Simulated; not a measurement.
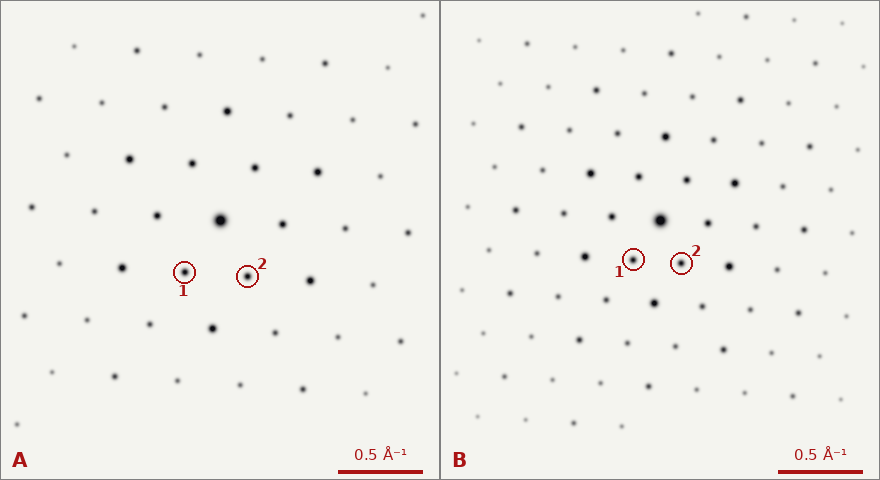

Kinematic electron diffraction patterns (120 kV, B = 0.5 Å², same scale) along [001] of the run's own cell, for the start and the end of one relaxation of PtCl with the program, DFT PBE, scalar-relativistic, plane waves, PAW. k mesh 12×12×8. The start is a generated model structure, and the relaxation ends in the nearest stationary point of its symmetry, not necessarily the ground state. Spot 1 is -1 0 0 and spot 2 is 0 -1 0 in both.

Start structure:

```yaml
crystal:
  lattice:
    - [4.02485, 0.00000, 0.00000]
    - [-2.01242, 3.48562, 0.00000]
    - [0.00000, 0.00000, 6.44565]
  atoms:
    - { symbol: Pt, position: [0.33333, 0.66667, 0.00000] }
    - { symbol: Pt, position: [0.66667, 0.33333, 0.50000] }
    - { symbol: Cl, position: [0.33333, 0.66667, 0.38210] }
    - { symbol: Cl, position: [0.66667, 0.33333, 0.88210] }
```

Q: Which pattern belongs to the start structure, and which to the relaxed one?

A: B is the start: its cell gives d(1) = 3.486 Å, d(2) = 3.486 Å and an angle of 60.0°. A is the relaxed structure, with d(1) = 2.671 Å (-23.4 %), d(2) = 2.671 Å (-23.4 %) and 60.0°.

Q: Summarise the relaxation behind the change.

A: The volume changed by -20.1 % to 18.07 Å³ an atom; with the mean shift removed, the atoms moved by up to 0.55 Å relative to the cell; the space group stayed P6_3mc (No. 186); the free energy fell by 250 meV an atom. Relaxed cell: a = 3.084 Å, b = 3.084 Å, c = 8.777 Å, α = 90.00°, β = 90.00°, γ = 120.00°.

The PBE cell relaxation behind this (4 atoms in its input) took 7.2 min (wall time) on one thread of Arm Neoverse V1, with a peak memory of 0.46 GiB. Command: `dft run input.yaml --threads 1 --pin off --max-ram 2560MiB --backend cpu --events-out ev --progress --plain --runs-dir out`. The host was shared, and the program was a development build.
